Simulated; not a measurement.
# Calculations on C$_{4}$H$_{10}$OSi

### Relaxation

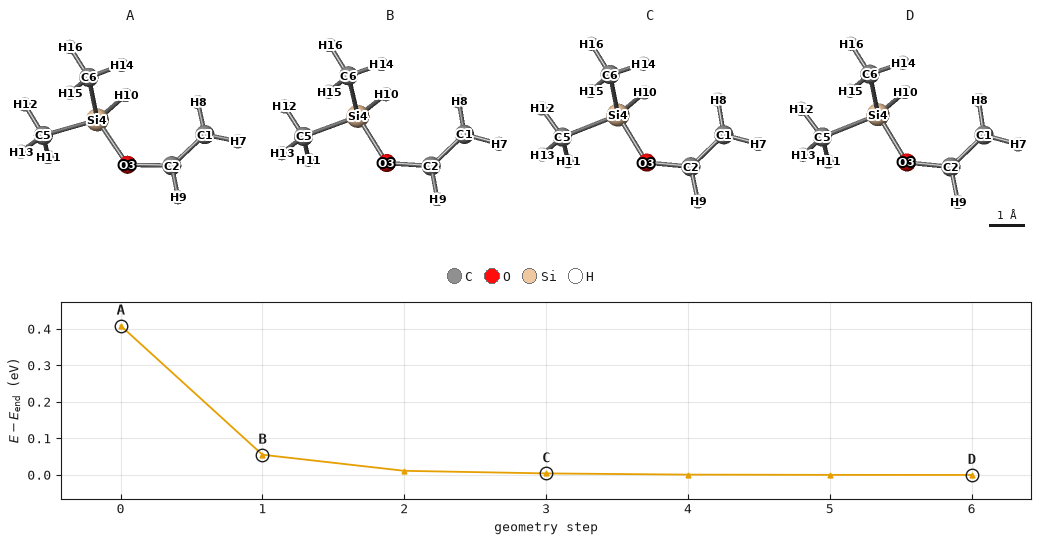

Frames of a relaxation of C₄H₁₀OSi, marked on the history of the run. Style: ball-and-stick. Shown from a free direction.

The run was meant to prepare an end point of a later path (torsion) calculation, from a guessed geometry; whether the relaxed structure still is that end point isn't judged here.

Theory: RKS revPBE/def2-SVP.

The input:
```yaml
crystal:
  periodic: [false, false, false]
  atoms:
    - { symbol: C, position_ang: [-1.1977, -2.3726, -0.5382] }
    - { symbol: C, position_ang: [-0.6369, -1.5231, -1.4258] }
    - { symbol: O, position_ang: [0.1878, -0.4699, -1.2217] }
    - { symbol: Si, position_ang: [0.5818, 0.2777, 0.2538] }
    - { symbol: C, position_ang: [1.9765, 1.4051, 0.1442] }
    - { symbol: C, position_ang: [-0.98, 1.2163, 0.877] }
    - { symbol: H, position_ang: [-1.8604, -3.1243, -0.9064] }
    - { symbol: H, position_ang: [-1.0922, -2.2248, 0.5171] }
    - { symbol: H, position_ang: [-0.7506, -1.6382, -2.4538] }
    - { symbol: H, position_ang: [0.8379, -0.7798, 1.283] }
    - { symbol: H, position_ang: [2.8607, 0.8709, -0.1336] }
    - { symbol: H, position_ang: [2.199, 1.8737, 1.1531] }
    - { symbol: H, position_ang: [1.7457, 2.2447, -0.5718] }
    - { symbol: H, position_ang: [-1.8634, 0.5455, 1.0239] }
    - { symbol: H, position_ang: [-1.2677, 1.9737, 0.1801] }
    - { symbol: H, position_ang: [-0.7635, 1.7025, 1.8634] }
basis:
  gaussian: { orbitals: def2-SVP }
hamiltonian:
  xc: revpbe
relax:
  f_tol: 0.015
  max_steps: 40
output:
  orbitals: {}
```

Launched with:
```bash
dft run input.yaml --threads 2 --pin off --max-ram 3072MiB --backend cpu --events-out ev --progress --plain --runs-dir out
```

Describe the path.

Answer. The energy falls by 0.409 eV in 6 geometry steps. The largest force component goes from 2.5 to 0.005 eV/Å. The largest moves after the best rigid fit, 0.22 Å, are those of H8 and H9. Largest moves by element: H 0.22 Å, Si 0.16 Å, O 0.13 Å, C 0.12 Å. Some distances before and after: Si4–C5 1.797 → 1.885 Å, C2–H9 1.041 → 1.106 Å, C5–H11 1.070 → 1.109 Å, Si4–C6 1.926 → 1.891 Å. Among the angles between lasting bonds that change: O3–Si4–C5 113.8° → 104.4°, C6–Si4–H10 105.1° → 110.3°, H11–C5–H13 112.1° → 108.1°. Cost: 28 s on 2 threads of Arm Neoverse V1, with other jobs on the host, peak memory 0.18 GiB. From step 0 to 1: Si4 moves most (0.10 Å), energy −0.354 eV. From step 1 to 3: H8 moves most (0.21 Å), energy −0.051 eV. From step 3 to 6: H9 moves most (0.05 Å), energy −0.004 eV.

### Relaxation

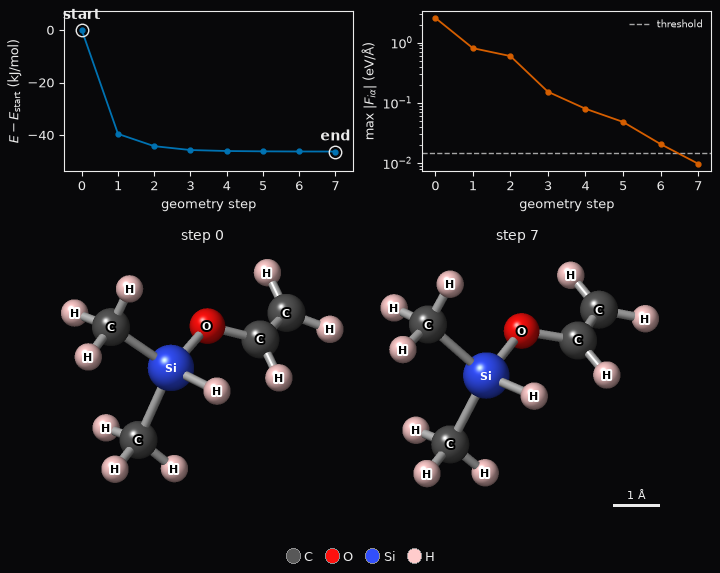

First and last geometry of a relaxation of C4H10OSi, with the history of the run. A ball-and-stick model, seen from a free direction.

The run was meant to prepare an end point of a later path (torsion) calculation, from a guessed geometry; whether the relaxed structure still is that end point isn't judged here.

The calculation used RKS revPBE/def2-SVP.

The input:
```yaml
crystal:
  periodic: [false, false, false]
  atoms:
    - { symbol: C, position_ang: [-1.1977, -2.3726, -0.5382] }
    - { symbol: C, position_ang: [-0.6369, -1.5231, -1.4258] }
    - { symbol: O, position_ang: [0.1878, -0.4699, -1.2217] }
    - { symbol: Si, position_ang: [1.06705, 0.40854, -2.38209] }
    - { symbol: C, position_ang: [1.75793, 1.94456, -1.75634] }
    - { symbol: C, position_ang: [2.47366, -0.72826, -3.0437] }
    - { symbol: H, position_ang: [-1.8604, -3.1243, -0.9064] }
    - { symbol: H, position_ang: [-1.0922, -2.2248, 0.5171] }
    - { symbol: H, position_ang: [-0.7506, -1.6382, -2.4538] }
    - { symbol: H, position_ang: [0.18715, 0.66939, -3.56567] }
    - { symbol: H, position_ang: [0.97271, 2.60517, -1.45405] }
    - { symbol: H, position_ang: [2.33079, 2.49169, -2.5684] }
    - { symbol: H, position_ang: [2.48218, 1.73514, -0.91822] }
    - { symbol: H, position_ang: [2.09138, -1.67383, -3.50383] }
    - { symbol: H, position_ang: [3.13807, -1.00458, -2.25357] }
    - { symbol: H, position_ang: [3.06062, -0.18838, -3.83125] }
basis:
  gaussian: { orbitals: def2-SVP }
hamiltonian:
  xc: revpbe
relax:
  f_tol: 0.015
  max_steps: 40
output:
  orbitals: {}
```

Launched with:
```bash
dft run input.yaml --threads 2 --pin off --max-ram 3072MiB --backend cpu --events-out ev --progress --plain --runs-dir out
```

What do the curves and the structures tell?

Answer. It converged. H9 moves most after the best rigid fit: 0.32 Å. By element the largest moves are H 0.32 Å, Si 0.17 Å, C 0.12 Å, O 0.11 Å. Some distances before and after: Si4–C5 1.797 → 1.884 Å, C2–H9 1.041 → 1.109 Å, C5–H11 1.070 → 1.109 Å, Si4–C6 1.926 → 1.891 Å. Among the angles between lasting bonds that change: O3–C2–H9 107.6° → 115.8°, O3–Si4–C5 113.8° → 105.6°, C1–C2–O3 130.1° → 123.2°. The energy falls by 46.2 kJ/mol in 7 geometry steps. Largest force component: 2.6 eV/Å at the start, 0.0098 eV/Å at the end. The run took 31 s on 2 threads of Arm Neoverse V1 (shared host), peak memory 0.18 GiB.

```csv
step,"E − E(0), kJ/mol","largest force component, eV/Å"
0,0.00,2.5768
1,-39.53,0.8099
2,-44.20,0.5987
3,-45.68,0.1530
4,-46.04,0.0800
5,-46.17,0.0483
6,-46.23,0.0207
7,-46.24,0.0098
```

### Path

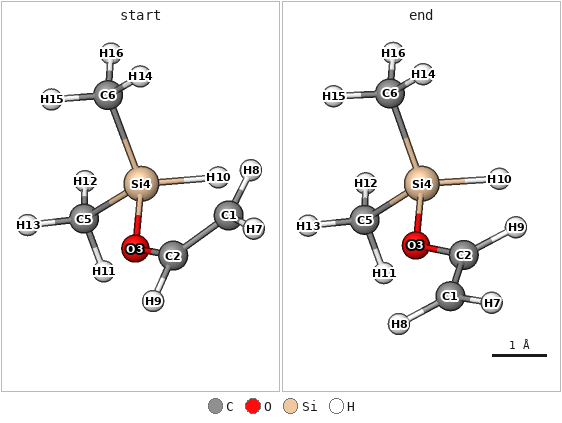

The two relaxed end points of a path for C$_{4}$H$_{10}$OSi. A ball-and-stick model, seen from a free direction.

All numbers below come from RKS revPBE/def2-SVP.

Set-up: 9 movable images; climbing image; force threshold 0.03 eV/Å; iteration limit 52.

Start:
```xyz
16

C    -1.2827   -2.3033   -0.5950
C    -0.5525   -1.5319   -1.4316
O     0.2592   -0.4843   -1.1194
Si    0.5357    0.2678    0.4023
C     1.9883    1.4289    0.0933
C    -1.0131    1.1950    0.9667
H    -1.8852   -3.1229   -1.0116
H    -1.2968   -2.1627    0.4969
H    -0.5597   -1.7170   -2.5220
H     0.9092   -0.7905    1.4114
H     2.8747    0.8670   -0.2654
H     2.2713    1.9569    1.0278
H     1.7322    2.1922   -0.6701
H    -1.8773    0.5122    1.0935
H    -1.2966    1.9726    0.2274
H    -0.8296    1.6973    1.9401
```

End:
```xyz
16

C    -1.2209   -2.4156   -1.6876
C    -0.6640   -1.8038   -0.6216
O     0.0107   -0.6199   -0.7066
Si    0.5157    0.3620    0.6059
C     1.9292    1.4122   -0.0635
C    -0.9325    1.4106    1.2210
H    -1.7313   -3.3799   -1.5565
H    -1.1694   -1.9715   -2.6932
H    -0.7165   -2.2589    0.3888
H     0.9893   -0.5529    1.7119
H     2.7581    0.7739   -0.4314
H     2.3317    2.0787    0.7276
H     1.5851    2.0478   -0.9054
H    -1.7688    0.7720    1.5732
H    -1.3199    2.0660    0.4135
H    -0.6194    2.0567    2.0683
```

### What barrier does the band find between them, and by what path?

The highest point, image 5, lies 1.96 kcal/mol above the start and 1.82 kcal/mol above the end; the end is at +0.14 kcal/mol relative to the start. The motion is a rotation about the C2–O3 bond by about 175°. No bond forms or breaks between the ends. Bond angles that change up to the highest image, for instance: C1–C2–O3 128.2° → 125.7°, O3–C2–H9 111.0° → 113.4°. The band converged in 10 iterations. The largest component of the band force went from 18 to 0.028 eV/Å. The climbing image converged on the top of the path. Its vibrational analysis gives one imaginary mode (61i cm⁻¹), as a transition state must have.

Energies of the converged images:

```json
{"image": "0", "path (Å)": "0.00", "E (kcal/mol)": "0.00"}
{"image": "1", "path (Å)": "0.67", "E (kcal/mol)": "0.25"}
{"image": "2", "path (Å)": "1.34", "E (kcal/mol)": "0.87"}
{"image": "3", "path (Å)": "2.01", "E (kcal/mol)": "1.50"}
{"image": "4", "path (Å)": "2.68", "E (kcal/mol)": "1.88"}
{"image": "5", "path (Å)": "3.35", "E (kcal/mol)": "1.96"}
{"image": "6", "path (Å)": "4.01", "E (kcal/mol)": "1.73"}
{"image": "7", "path (Å)": "4.67", "E (kcal/mol)": "1.23"}
{"image": "8", "path (Å)": "5.33", "E (kcal/mol)": "0.65"}
{"image": "9", "path (Å)": "6.00", "E (kcal/mol)": "0.24"}
{"image": "10", "path (Å)": "6.66", "E (kcal/mol)": "0.14"}
```

The geometry at the top of the path:

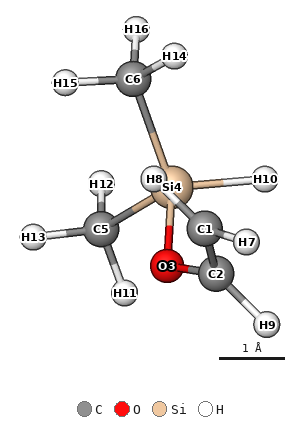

Cost: 5.5 min on 2 threads of Arm Neoverse V1 (shared host), peak memory 0.19 GiB.
